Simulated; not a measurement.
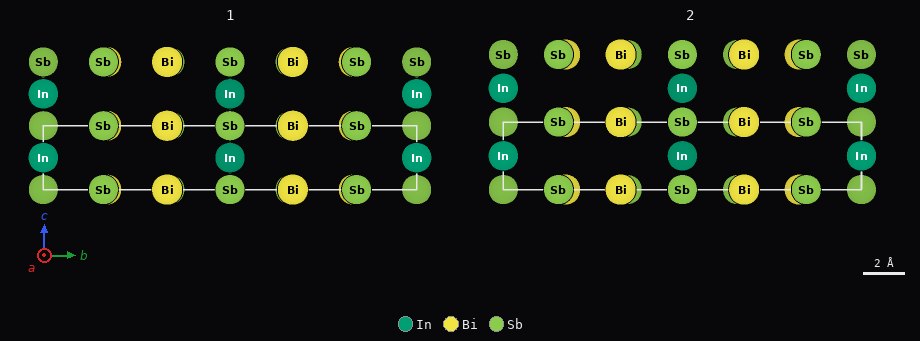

Two geometries of crystalline InBi2Sb3 (built on the SrCu2O3-65 type type), drawn at one scale. One is the start of a relaxation, the other its converged end. Style: spheres-only. Shown: the conventional cell (2 times the calculation's cell), repeated 1 × 1 × 2 with one cell outlined, along the a axis. Lengths and directions refer to the drawn axes.

Computed with DFT, r2SCAN+rVV10, plane waves, PAW. Settings: plane-wave cutoff 500 eV; k-point mesh 4 × 4 × 8; occupations fermi dirac; smearing width 0.03 eV; no spin polarisation; cell and atoms relaxed; force threshold 0.01 eV/Å; at most 120 steps.

Which one is relaxed?

Answer. Structure 1 is the relaxed one. After 5 accepted moves (6 points after the start) the energy has fallen by 43.7 meV per atom. Largest force component: 0.13 eV/Å at the start, 0.00046 eV/Å at the end. The pressure goes from 0.89 to 0.00 GPa. The SCF was repeated once at an unchanged geometry on a basis and grid sized afresh for the cell, which shifted the energy by 0.1 meV per atom at most. The largest moves relative to the cell, 0.13 Å, are those of Sb atoms. By element the largest moves are Sb 0.13 Å, Bi 0.07 Å. In stays in place. The volume changes by +1.2 %, with a 6.091 → 6.256 Å (+2.7 %), b 17.691 → 18.443 Å (+4.3 %), c 3.336 → 3.154 Å (−5.5 %). Among the contacts that change: Sb–Sb 3.336 → 3.154 Å, Bi–Bi 3.336 → 3.154 Å, In–In 3.336 → 3.154 Å, In–Sb 3.195 → 3.362 Å. Among the angles between lasting bonds that change: Sb–Bi–Sb 167.8° → 175.0°, Sb–In–Sb 63.0° → 55.9°, Sb–In–Sb 117.0° → 124.1°. The space group stays Cmmm (No. 65).

Cost: the r2SCAN+rVV10 relaxation behind this (6 atoms in its input) took 3.5 min (wall time) on 2 threads of Arm Neoverse V2, with a peak memory of 1.6 GiB. The command was `dft run input.yaml --threads 2 --pin off --max-ram 2211MiB --backend cpu --events-out ev --progress --plain --runs-dir out`. The host was shared, and the program was a development build.
